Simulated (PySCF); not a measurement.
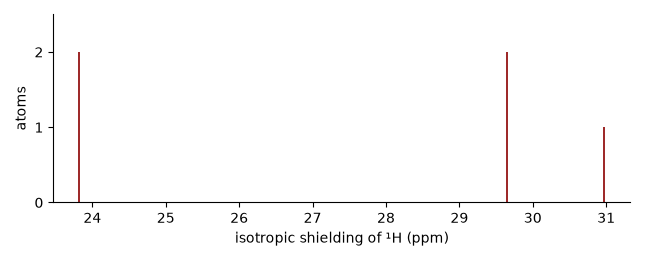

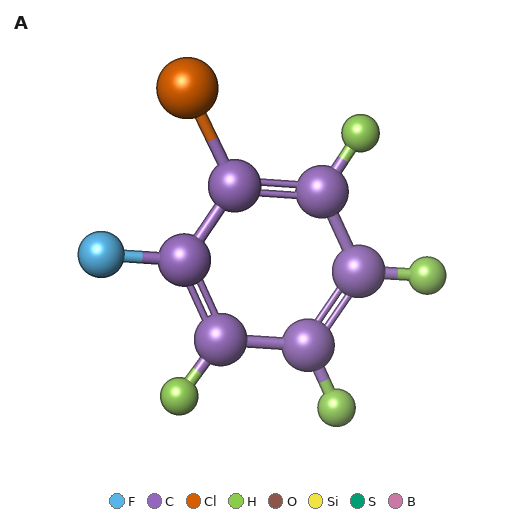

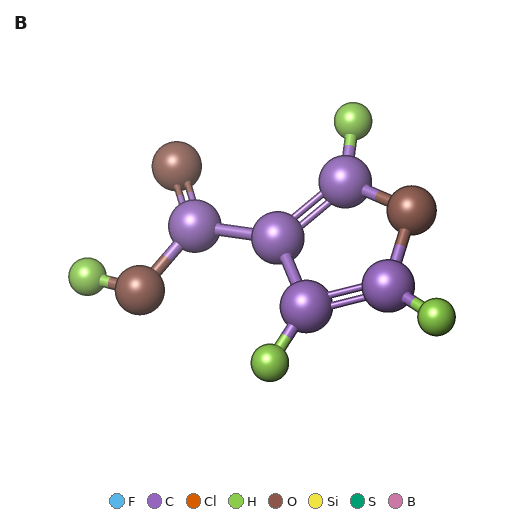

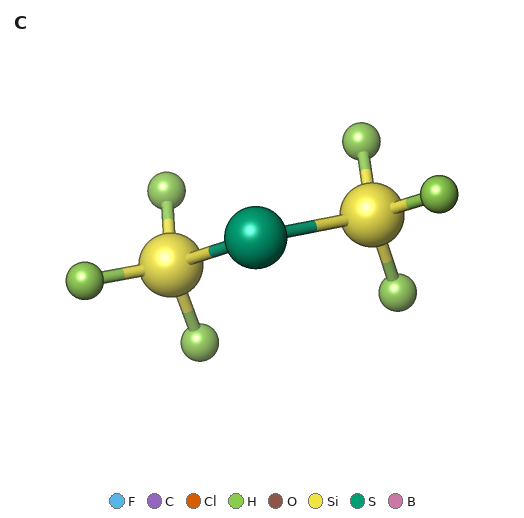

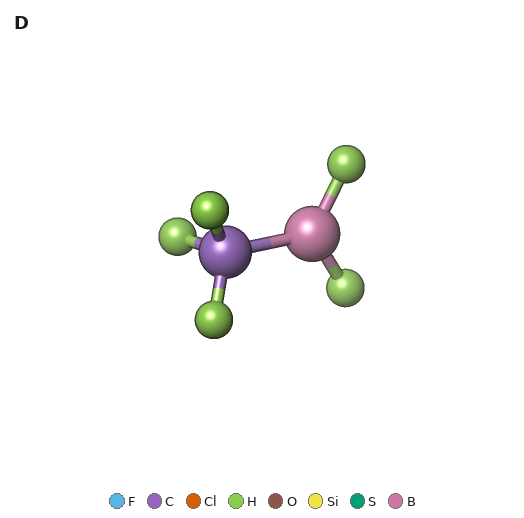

The sticks are computed shieldings of one of the molecules, for one fixed geometry (PBE0-D3(BJ)/def2-SVP) with near-equal lines merged to their mean. Low shielding means a high chemical shift. Method: GIAO ωB97X-D/pcSseg-1 NMR shielding, non-relativistic, gas phase (PySCF 2.14.0).

### Match the spectrum to a structure.

D, `BC`. Its 5 H atoms give lines at 23.82 (2 atoms), 29.65 (2 atoms), 30.97 ppm.

Run times: 4 timed runs behind this (wB97X-D/pcSseg-1 NMR shielding; inputs of 7 to 12 atoms) took 1.6 to 21 s of wall time each, on one thread (processor not recorded).
